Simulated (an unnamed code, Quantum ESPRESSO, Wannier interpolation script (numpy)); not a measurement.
**Berry curvature and Hall response of 1 ML V on W(110), 1 substrate layers**

Aim: the intrinsic anomalous Hall and Nernst conductivities of 1 ML V on W(110), 1 substrate layers, and how far they are converged.

Main program and level: unnamed code; PBEsol, plane waves, spinors with spin–orbit coupling; Wannier interpolation.

## Step 1: The structure

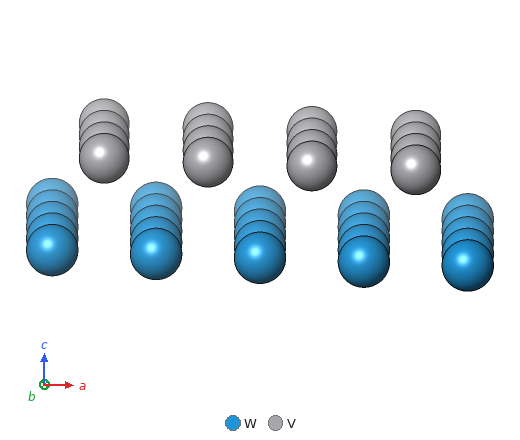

The starting structure, seen nearly edge on (tungsten blue, vanadium grey). 4×4×1 cells are drawn. Some periodic images of atoms are drawn too.

The cell holds 2 atoms: 1 W and 1 V. Its edges and angles: a = 2.741 Å, b = 2.741 Å, c = 16.200 Å, α = 90.0°, β = 90.0°, γ = 109.5°. pseudomorphic film on a typed substrate lattice, hard-sphere layer spacings, unrelaxed, 14 A of vacuum. Vacuum lies along c.

 

## Step 2: SCF on spinors

Without spin–orbit coupling the anomalous Hall conductivity of a collinear magnet vanishes, so the run uses two-component states. It also sets the energy scale for the windows of the Wannier step. With the coupling on, the direction of the moments lowers the symmetry and decides which components may be finite. A path through the zone is solved too, as a test for the model.

Starting order: parallel moments, majority spin along (0.00, 0.00, 1.00).

Contents of input.yaml:

```yaml
crystal:
  lattice:
    - [1.582345, -2.237774, 0.0]
    - [1.582345, 2.237774, 0.0]
    - [0.0, 0.0, 16.200497]
  atoms:
    - { symbol: W, position: [0.0, 0.0, 0.432086], spin: 1.0, spin_axis: [0.0, 0.0, 1.0] }
    - { symbol: V, position: [0.5, 0.5, 0.567914], spin: 1.5, spin_axis: [0.0, 0.0, 1.0] }
kpoints:
  mp_grid: { grid: [8, 8, 1] }
  band_path:
    path:
      - [0.0, 0.0, 0.0]
      - [0.5, -0.5, 0.0]
      - [0.6250000269, -0.3749999731, 0.0]
      - [0.3749999731, 0.3749999731, 0.0]
      - [0.0, 0.0, 0.0]
      - [0.5, 0.0, 0.0]
    npoints: 15
scf:
  occupations: { method: fermi_dirac, width: 0.05 }
  n_extra_bands: 27
  max_iter: 120
hamiltonian:
  xc: pbesol
  pseudopotentials: { kind: nc_fr }
magnetization:
  noncollinear: true
  spin_orbit: true
basis:
  ecutwfc: 910.0
output:
  write_bands: true
  eigenvalues: true
checkpoint:
  write: ck
```

Launch:

```console
$ dft run input.yaml --threads 2 --pin off --max-ram 6144MiB --backend cpu --events-out ev --progress --plain --runs-dir out
```

Numbers of over 12 decimals in the logs are rounded to 6 here.

Log:

```text
Warning: basis.ecutwfc = 910 eV is below the records' recommended 1142.878222 eV, and the density's cutoff is lower with it unless basis.ecutrho_ratio is high enough to keep the records' density cutoff: compare with a run at a higher cutoff
scf.n_extra_bands = 27 over 27 filled bands (N_el = 27.0): the run solves 54 bands
Engine: dft, aarch64-unknown-linux-gnu
Pseudopotentials: kind: nc_fr
Pseudopotential: W, nc_fr, valence charge 14, recommended cutoff 1006.821291 eV (normal), W.nc_fr.paw (PseudoDojo's, or run here from an input of PseudoDojo's: the run reads no file of this project's for it)
Pseudopotential: V, nc_fr, valence charge 13, recommended cutoff 1142.878222 eV (normal), V.nc_fr.paw (PseudoDojo's, or run here from an input of PseudoDojo's: the run reads no file of this project's for it)
Functional definition: PBEsol
  exchange = pbesol_x
  correlation = pbesol_c
Crystal: 2 atoms, lattice volume = 114.730 Å³
Basis set: ecut = 910 eV, 7147 PW (Γ)
Bands: 54, of which v1, the nominal top of the filled ones, is band 27 counted from 1 (26 counted from 0)
Symmetry: 2 space group operations + 2 with time reversal
Magnetic group: BNS 35.168 (UNI 266), of the structure as read, at distance tolerance 4.9e-5 Å
k-points: 21 of 64 (time reversal used)
Projection manifold: j_resolved (fully-relativistic pseudo-atomic orbitals)
Non-local potential: W, projectors of the file, l = 0: 2, l = 1: 4, l = 2: 4, l = 3: 4
Non-local potential: V, projectors of the file, l = 0: 2, l = 1: 4, l = 2: 4
Initial density: superposition of atomic densities (neutral atoms: chi_scale 0, normalization atom)
Starting moments: Σ|m| = 2.5 μB on 2 of 2 sites
Initial wavefunctions: pseudopotential atomic-orbital guess
Functional: x = pbesol(κ = 0.804, μ = 0.123457), c = pbesol(β = 0.046)
SCF iter   1: F=—  HF=-4071.549483 eV  |F-HF|=—  |Δ(HF+E_count)|=         —  Δρ=5.47e-2  dr2=8.32e0  dr2_m=7.86e-1  ethr=3.10e-3  |M|=1.21e0 ∫|m|=1.22e0 μB  |m|>n=1.1e-1 m-floor=1.1e-1 τ_xc=0.0e0 mc-row=1.1e-1  β_m=0.30  ⟨swp⟩=10.7  Hψ=8147  notcnv=0  defer=263
preconditioner: auto → none  [metal: Δε(μ)=0.032 eV  Ē_g=8.886 eV  σ=0.050 eV  W_gap=0.16  n_scr=10 (ndim 8)  ℏωp=11.5 eV  f_vac=0.586  D(μ)=2.84/eV (n_scr^D=10)  sad-step TF]
SCF iter   2: F=—  HF=-4071.076851 eV  |F-HF|=—  |Δ(HF+E_count)|=   4.73e-1  Δρ=4.35e-2  dr2=4.21e0  dr2_m=4.98e-1  ethr=3.10e-3  |M|=1.05e0 ∫|m|=1.09e0 μB  |m|>n=2.4e-2 m-floor=2.5e-2 τ_xc=1.3e-3 mc-row=2.5e-2 uncertified=19  β_m=0.30  ⟨swp⟩=2.2  Hψ=1552  notcnv=0  defer=312
SCF iter   3: F=—  HF=-4071.027768 eV  |F-HF|=—  |Δ(HF+E_count)|=   4.91e-2  Δρ=5.06e-2  dr2=2.49e1  dr2_m=2.88e-1  ethr=3.10e-3  |M|=9.01e-1 ∫|m|=9.29e-1 μB  |m|>n=2.1e-2 m-floor=2.2e-2 τ_xc=2.0e-3 mc-row=2.2e-2 uncertified=21  β_m=0.30  ⟨swp⟩=6.1  Hψ=2438  notcnv=0  defer=316
SCF iter   4: F=—  HF=-4070.310380 eV  |F-HF|=—  |Δ(HF+E_count)|=   7.17e-1  Δρ=2.27e-2  dr2=6.13e-1  dr2_m=1.36e-1  ethr=3.10e-3  |M|=9.91e-1 ∫|m|=1.04e0 μB  |m|>n=8.6e-6 m-floor=8.6e-6 τ_xc=2.7e-3 mc-row=8.6e-6 uncertified=474  β_m=0.30  ⟨swp⟩=3.3  Hψ=1736  notcnv=0  defer=312
SCF iter   5: F=—  HF=-4070.299790 eV  |F-HF|=—  |Δ(HF+E_count)|=   1.06e-2  Δρ=1.73e-2  dr2=3.79e-2  dr2_m=7.92e-2  ethr=2.27e-3  |M|=9.55e-1 ∫|m|=1.01e0 μB  |m|>n=6.0e-5 m-floor=6.0e-5 τ_xc=2.5e-3 mc-row=6.0e-5 uncertified=279  β_m=0.30  ⟨swp⟩=1.3  Hψ=1009  notcnv=0  defer=312
SCF iter   6: F=—  HF=-4070.308175 eV  |F-HF|=—  |Δ(HF+E_count)|=   8.38e-3  Δρ=1.30e-2  dr2=2.18e-3  dr2_m=4.47e-2  ethr=1.40e-4  |M|=9.39e-1 ∫|m|=1.00e0 μB  |m|>n=0.0e0 m-floor=0.0e0 τ_xc=2.5e-3 mc-row=0.0e0 uncertified=3064  β_m=0.30  ⟨swp⟩=2.6  Hψ=1361  notcnv=0  defer=320
SCF iter   7: F=—  HF=-4070.315866 eV  |F-HF|=—  |Δ(HF+E_count)|=   7.69e-3  Δρ=1.01e-2  dr2=4.05e-3  dr2_m=2.66e-2  ethr=8.08e-6  |M|=9.19e-1 ∫|m|=9.96e-1 μB  |m|>n=1.7e-4 m-floor=1.7e-4 τ_xc=2.3e-3 mc-row=1.7e-4 uncertified=3042  β_m=0.30  ⟨swp⟩=2.5  Hψ=1443  notcnv=0  defer=320
SCF iter   8: F=—  HF=-4070.320714 eV  |F-HF|=—  |Δ(HF+E_count)|=   4.85e-3  Δρ=7.94e-3  dr2=2.63e-3  dr2_m=1.66e-2  ethr=8.08e-6  |M|=8.95e-1 ∫|m|=9.83e-1 μB  |m|>n=7.9e-4 m-floor=7.9e-4 τ_xc=2.3e-3 mc-row=7.9e-4 uncertified=3974  β_m=0.30  ⟨swp⟩=2.1  Hψ=977  notcnv=0  defer=320
Mixer restart at iter 8: flushing history
spin-set hold released at iteration 8 (site moments contracting): the magnetisation degrees of freedom join the quasi-Newton model from the next iteration; the mixer history was flushed
SCF iter   9: F=—  HF=-4070.329516 eV  |F-HF|=—  |Δ(HF+E_count)|=   8.80e-3  Δρ=5.94e-3  dr2=1.94e-1  dr2_m=9.28e-3  ethr=8.08e-6  |M|=9.04e-1 ∫|m|=9.99e-1 μB  |m|>n=9.1e-4 m-floor=9.1e-4 τ_xc=2.3e-3 mc-row=9.1e-4 uncertified=2954  β_m=0.17  ⟨swp⟩=2.0  Hψ=1117  notcnv=0  defer=320  recentre
[...]
SCF iter  15: F=—  HF=-4070.329784 eV  |F-HF|=—  |Δ(HF+E_count)|=   2.45e-4  Δρ=2.24e-4  dr2=1.95e-4  dr2_m=1.35e-5  ethr=8.21e-8  |M|=8.08e-1 ∫|m|=9.28e-1 μB  |m|>n=1.7e-3 m-floor=1.7e-3 τ_xc=2.4e-3 mc-row=1.7e-3 uncertified=1  β_m=0.50  ⟨swp⟩=3.1  Hψ=1608  notcnv=0  defer=320
SCF iter  16: F=—  HF=-4070.329765 eV  |F-HF|=—  |Δ(HF+E_count)|=   1.91e-5  Δρ=1.52e-4  dr2=9.06e-6  dr2_m=6.30e-6  ethr=8.21e-8  |M|=8.04e-1 ∫|m|=9.23e-1 μB  |m|>n=1.7e-3 m-floor=1.7e-3 τ_xc=2.4e-3 mc-row=1.7e-3 uncertified=9  β_m=0.54  ⟨swp⟩=3.1  Hψ=1626  notcnv=0  defer=320
SCF iter  17: F=—  HF=-4070.329769 eV  |F-HF|=—  |Δ(HF+E_count)|=   4.06e-6  Δρ=1.10e-4  dr2=8.83e-6  dr2_m=3.35e-6  ethr=3.36e-8  |M|=8.03e-1 ∫|m|=9.21e-1 μB  |m|>n=1.7e-3 m-floor=1.7e-3 τ_xc=2.4e-3 mc-row=1.7e-3 uncertified=2  β_m=0.57  ⟨swp⟩=3.0  Hψ=1597  notcnv=0  defer=322
SCF iter  18: F=—  HF=-4070.329773 eV  |F-HF|=—  |Δ(HF+E_count)|=   3.73e-6  Δρ=6.58e-5  dr2=2.20e-6  dr2_m=1.17e-6  ethr=3.27e-8  |M|=8.02e-1 ∫|m|=9.17e-1 μB  |m|>n=1.7e-3 m-floor=1.7e-3 τ_xc=2.4e-3 mc-row=1.7e-3 uncertified=4  β_m=0.78  ⟨swp⟩=2.0  Hψ=1072  notcnv=0  defer=322
SCF iter  19: F=—  HF=-4070.329776 eV  |F-HF|=—  |Δ(HF+E_count)|=   2.72e-6  Δρ=3.08e-5  dr2=1.33e-6  dr2_m=2.52e-7  ethr=8.16e-9  |M|=8.01e-1 ∫|m|=9.15e-1 μB  |m|>n=1.7e-3 m-floor=1.7e-3 τ_xc=2.4e-3 mc-row=1.7e-3 uncertified=2  β_m=0.89  ⟨swp⟩=2.2  Hψ=1173  notcnv=0  defer=322
SCF iter  20: F=—  HF=-4070.329776 eV  |F-HF|=—  |Δ(HF+E_count)|=   6.28e-7  Δρ=1.17e-5  dr2=5.54e-7  dr2_m=3.34e-8  ethr=4.94e-9  |M|=8.00e-1 ∫|m|=9.14e-1 μB  |m|>n=1.7e-3 m-floor=1.7e-3 τ_xc=2.4e-3 mc-row=1.7e-3 uncertified=2  β_m=0.77  ⟨swp⟩=2.0  Hψ=1066  notcnv=0  defer=322
SCF iter  21: F=—  HF=-4070.329777 eV  |F-HF|=—  |Δ(HF+E_count)|=   4.44e-7  Δρ=3.99e-5  dr2=1.48e-5  dr2_m=2.06e-8  ethr=2.05e-9  |M|=8.00e-1 ∫|m|=9.14e-1 μB  |m|>n=1.7e-3 m-floor=1.7e-3 τ_xc=2.4e-3 mc-row=1.7e-3  β_m=0.43  ⟨swp⟩=2.1  Hψ=1144  notcnv=0  defer=322  recentre
SCF iter  22: F=—  HF=-4070.329776 eV  |F-HF|=—  |Δ(HF+E_count)|=   4.45e-7  Δρ=6.97e-6  dr2=8.68e-8  dr2_m=1.40e-8  ethr=3.70e-10  |M|=8.00e-1 ∫|m|=9.13e-1 μB  |m|>n=1.7e-3 m-floor=1.7e-3 τ_xc=2.3e-3 mc-row=1.7e-3  β_m=0.57  ⟨swp⟩=21.2  Hψ=9436  notcnv=0
SCF iter  23: F=—  HF=-4070.329776 eV  |F-HF|=—  |Δ(HF+E_count)|=   1.75e-8  Δρ=3.06e-6  dr2=1.54e-8  dr2_m=2.81e-9  ethr=3.21e-10  |M|=8.00e-1 ∫|m|=9.13e-1 μB  |m|>n=1.7e-3 m-floor=1.7e-3 τ_xc=2.4e-3 mc-row=1.7e-3  β_m=0.76  ⟨swp⟩=4.2  Hψ=2656  notcnv=0
SCF iter  24: F=-4070.329776 eV  HF=-4070.329776 eV  |F-HF|=2.15e-9  |Δ(HF+E_count)|=   3.62e-9  Δρ=1.03e-6  dr2=2.99e-9  dr2_m=3.48e-10  ethr=5.70e-11  |M|=7.99e-1 ∫|m|=9.13e-1 μB  |m|>n=1.8e-3 m-floor=1.8e-3 τ_xc=2.4e-3 mc-row=1.8e-3  ⟨swp⟩=4.2  Hψ=2676  notcnv=0
SCF 1 converged in 24 iterations: F = -4070.329776 eV  dr2 = 2.99e-9
NSCF: frozen V_eff on 76 k-points
SCF converged after 24 iterations
Magnetization: |M| = 0.7995 μB,  M = (+0.0000, +0.0000, +0.7995) μB
Absolute magnetization: 0.9132 μB (∫|m|)
  site 0: m = (-0.0000, +0.0000, -0.0342) μB, |m| = 0.0342 μB  (R = 1.12 Å)
  site 1: m = (+0.0000, -0.0000, +0.6139) μB, |m| = 0.6139 μB  (R = 1.12 Å)
Free energy (F): -4070.329776 eV
Harris-Foulkes:  -4070.329776 eV  (|F-HF|=2.15e-9)
Internal energy: -4070.306311 eV  (E = F + TS)
E sigma→0 (E₀):  -4070.318043 eV
Entropy (-TS):   -0.023466 eV (-11.733 meV/atom)
Fermi energy:    1.697398 eV
--- Per-component energies (eV) ---
  E_band       = -706.971371
  E_kinetic    = 1375.784907
  E_local      = -16819.176014  (includes V_loc(G=0)·N_el)
  E_nonlocal   = 353.498730
  E_hartree    = 7499.788964
  E_xc         = -752.714976
  E_vxc        = -616.662439  (∫ρ·V_xc dr)
  E_ewald      = 4272.512078
  E_smearing   = -0.023466  (= −TS)
  E_closure    = 0.000000  (closes the sum)
  Σ components = -4070.329776   (vs F -4070.329776, Δ=0.00e0)
--- Band table (eV; the first three rows and the last of 21) ---
  k-point 0: bands = [... 23 lower, 0.8904, 0.9918, 1.1909, 1.6119, 1.6595, 2.2189, 2.2634, 2.5007, ... 23 higher]
  k-point 1: bands = [... 23 lower, 0.8151, 0.9864, 1.3177, 1.5551, 1.7216, 1.7727, 2.0856, 2.4474, ... 23 higher]
  k-point 2: bands = [... 23 lower, 0.4109, 0.7573, 0.9097, 1.1531, 1.5505, 2.3281, 2.6683, 2.8667, ... 23 higher]
  k-point 20: bands = [... 23 lower, 0.9505, 1.4726, 2.0597, 2.7465, 3.1098, 3.6203, 3.7658, 4.0477, ... 23 higher]
```

Elapsed: 3.1 min, on 2 threads of Arm Neoverse V2, shared host; peak memory 1.6 GiB.

This step gave:

```
Fermi energy  : 1.697 eV
magnetization : 0.7995 μB
```

Spin moment about the atom, smooth weight 0.5 Å wide by atom:

```
atom  x (μB)  y (μB)  z (μB)   size
  W1   0.000   0.000  -0.027  0.027
  V2   0.000   0.000   0.589  0.589
```

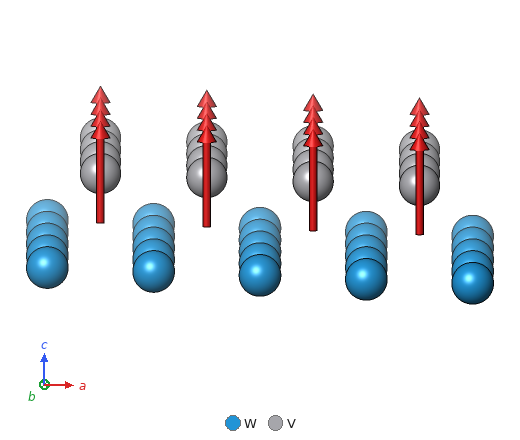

Spin moment about the atom, smooth weight 0.5 Å wide as arrows, the longest 0.589 μB. 4×4×1 cells are drawn. Some periodic images of atoms are drawn too.

The largest moment ends at 0.59 μB, far under the largest typed one.

The cutoff lies under the one recommended for these potentials, to save time; total energies need not be converged at it.

## Step 3: Wannier functions

The dense sums are done on a tight-binding model made from this coarse mesh. The frozen window covers the Fermi energy, where the model has to be best; the outer window reaches high to give the trial orbitals states to project on.

Trial orbitals: W 6s, W 6p, W 5d, V 4s, V 4p and V 3d (36 spinor functions). The windows are counted from the Fermi energy of the run before: outer to 38.0 eV above it, frozen to 3.0 eV.

input.yaml, the sections that differ from step 2:

```yaml
kpoints:
  mp_grid: { grid: [8, 8, 1] }
checkpoint:
  read: ck
  post_process_only: true
output:
  wannier:
    kmesh: [5, 5, 1]
    projections:
      - { species: W, l: s, shell: 6 }
      - { species: W, l: p, shell: 6 }
      - { species: W, l: d, shell: 5 }
      - { species: V, l: s, shell: 4 }
      - { species: V, l: p, shell: 4 }
      - { species: V, l: d, shell: 3 }
    seedname: w
    disentanglement:
      window: [-5.31, 39.7]
      frozen_window: [-5.31, 4.7]
      conv_tol: 1.0e-07
      mix: 1.0
    minimise: true
    conv_tol: 1.0e-05
    max_iter: 1500
    write_tb: true
    ahc: { kmesh: [20, 20, 1], sigma_tolerance_s_per_cm: 10.0 }
# crystal, scf, hamiltonian, magnetization, basis: as in step 2
```

Log:

```text
[...]
W: the file doesn't list 6p, so it is added from the neutral free atom
V: the file doesn't list 4p, so it is added from the neutral free atom
[...]
Crystal: 2 atoms, lattice volume = 114.730 Å³
Basis set: ecut = 910 eV, 7147 PW (Γ)
Bands: 54, of which v1, the nominal top of the filled ones, is band 27 counted from 1 (26 counted from 0)
Symmetry: 2 space group operations + 2 with time reversal
[...]
k-points: 21 of 64 (time reversal used)
Projection manifold: j_resolved (fully-relativistic pseudo-atomic orbitals)
[...]
Stability of the state it starts from, as read at its close in the noncollinear treatment: not read negative (Ritz values of 1 − χ₀K, real part plus size of imaginary part, from 0.29 to 0.34, by its mixing steps under the symmetry group of the SCF that read it)
Starting moments: Σ|m| = 2.5 μB on 2 of 2 sites; this step starts from the density that it was given
[...]
NSCF: frozen V_eff on 21 k-points
SCF 1: post-processed at a frozen density
[...]
WARN: eigensolver did not converge (k=9): 2 band(s) unlocked after 2 eigensolves, warm-restarted (20 sweeps on the last) at ethr=2.85e-12 eV (storage-precision floor; scheduled 1.00e-12 eV) (lowest unlocked band 52, counted from 0; max residual 1.64e-3 eV among the unlocked bands, 1.64e-3 eV over every band; other slots of this pass that fall short are told together in one closing line; warning suppressed until the next SCF loop or pass starts)
the Wannier pass solved 11 of the 25 points of its mesh, and has the states at the others by symmetry: states obtained by the crystal's operations at points that were solved too leave a residual of 1.67e-13 eV (read by the count's bands and the next), within 1.67e-5 eV
[...]
post-processed at a frozen density (a non-self-consistent diagonalisation pass)
Frozen density: held to its close (this run's Kohn–Sham map moves it by 1.016 times the closing residual that it is held to, a close tighter than 2.5e-8 e/Å³ being held as that figure; up to 4 times is held)
Magnetization: |M| = 0.7995 μB,  M = (+0.0000, -0.0000, +0.7995) μB
Absolute magnetization: 0.9132 μB (∫|m|)
  site 0: m = (-0.0000, +0.0000, -0.0342) μB, |m| = 0.0342 μB  (R = 1.12 Å)
  site 1: m = (+0.0000, -0.0000, +0.6139) μB, |m| = 0.6139 μB  (R = 1.12 Å)
Free energy (F): -4070.329776 eV
[...]
Internal energy: -4070.306311 eV  (E = F + TS)
E sigma→0 (E₀):  -4070.318043 eV
Entropy (-TS):   -0.023466 eV (-11.733 meV/atom)
Fermi energy:    1.697398 eV
[...]
--- Band table (eV; the first three rows and the last of 21) ---
  k-point 0: bands = [... 23 lower, 0.8904, 0.9918, 1.1909, 1.6119, 1.6595, 2.2189, 2.2634, 2.5007, ... 23 higher]
  k-point 1: bands = [... 23 lower, 0.8151, 0.9864, 1.3177, 1.5551, 1.7216, 1.7727, 2.0856, 2.4474, ... 23 higher]
  k-point 2: bands = [... 23 lower, 0.4109, 0.7573, 0.9097, 1.1531, 1.5505, 2.3281, 2.6683, 2.8667, ... 23 higher]
  k-point 20: bands = [... 23 lower, 0.9505, 1.4726, 2.0597, 2.7465, 3.1098, 3.6203, 3.7658, 4.0477, ... 23 higher]
Wannier search: line search 1 of at most 1500: gauge-dependent spread (as the search counts it) 23.9917831 Å², largest recent change 2.0e1 Å² and fall left 9.8e-1 Å² against conv_tol 1.0e-5 Å², 0 stops escaped
WARN: <dir> 92 periodic images of 92 elements of H(R) lie 4.88e-4 to 1.95e-3 Å beyond their element's nearest image, near the 9.77e-4 Å window within which an element is shared among its images; whether they share it moves the interpolated H(k) by 1.0e-2 eV (Frobenius norm, root mean square over the Brillouin zone); at the model's own mesh points H(k) does not change
```

It took 9.1 min on 2 threads; peak memory 2.3 GiB; 18 min of CPU time.

Read from the output:

```yaml
gauge_invariant_spread: 30.97 Å²
total_spread: 35.04 Å²
line_searches_of_the_spread: 56
subspace_iterations: 510
mean_miss_of_frozen_states_between_mesh_points: 0.01257 eV
```

w.ahc.toml

```text
mesh = [20, 20, 1]
sigma_tolerance_s_per_cm = 10.0
# the errors of sigma are of its sum over the zone: they say nothing of the Wannier model that is summed
dis_n_iter = 510
dis_converged = true
minimise_n_iter = 56
minimise_converged = true
minimise_end = "settled"
b_vectors_match_mmn = true
fermi_source = "both-meshes"

[[fermi]]
fermi_ev = 1.6977
sigma_source = "wannier-interpolation"
sigma_s_per_cm = [3.4632, 0.6661, 127.9475]

[fermi.scan]
fermi_ev = 1.6977
bz_sum = "stratified"
sigma_s_per_cm = [3.4632, 0.6661, 127.9475]
sigma_error_s_per_cm = [1.2891, 0.8123, 7.5694]
stratified_sigma_s_per_cm = [3.4632, 0.6661, 127.9475]
stratified_standard_error_s_per_cm = [1.2891, 0.8123, 7.5694]
near_crossing_error_s_per_cm = 9.5683
filled_states_min_max = [9, 13]
cells_refined = 35

[fermi.scan.terms_ang2]
omega_bar = [0.0000, 0.0001, -0.0043]
d_a = [-0.0163, -0.0032, 0.0163]
d_d = [0.0000, 0.0000, -0.6149]
```

The run warns that some states missed the solver's threshold; the test on the path below shows whether that reached the model.

(Continued in part 2 of 2.)

[Logs and program files are shortened in this print: banners, set-up blocks, solver, clock and traceback lines can be left out without a mark of their own.]

[Logs are printed without paths, hosts, clocks, repeated set-up lines and the standing remarks that a program may print on its own settings, such as how far it seeks lower states.]

[Hosts, paths, dates, database ids (printed as entryN), source tags and the programs' standing remarks are cut or masked in the printed files.]

[Where a cell is said to come from a database of computed structures, the database is the Materials Project.]

[Lattice constants of own cells that a recipe calls measured were typed without a cited source.]

[This study's Quantum ESPRESSO runs used version 7.5.]
